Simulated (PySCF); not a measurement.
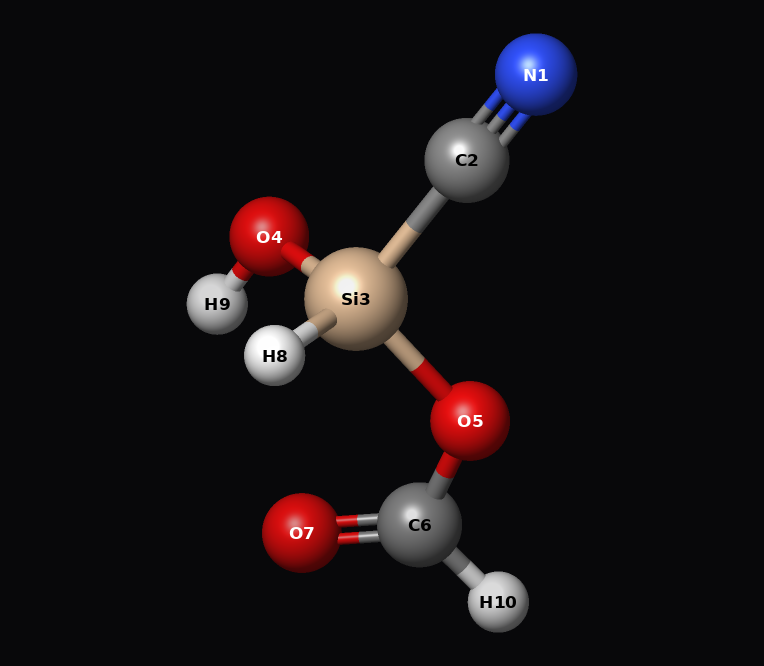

The computed structure is the end point of a PBE0-D3(BJ)/def2-SVP optimisation. No frequency run is at hand to confirm it as a minimum. Level of theory: delta-SCF UKS PBE, pcX-2 on the ionised atom, pcseg-1 elsewhere, spin-free X2C (PySCF 2.14.0).

Give the core-electron binding energies (to vacuum; p and d levels without spin–orbit splitting) of N1 1s, C2 1s, Si3 1s, Si3 2p, O4 1s, O5 1s, C6 1s, O7 1s.

```tsv
atom	level	binding energy (eV)
N1	1s	405.1
C2	1s	291.5
Si3	1s	1846.1
Si3	2p	108.9
O4	1s	538.5
O5	1s	539.0
C6	1s	294.7
O7	1s	538.1
```

Timing: the PySCF run behind this (10 atoms in its input) took 36 s on one thread of Arm Neoverse V1, with a peak memory of 0.55 GiB. The host was shared, so the time is rough.
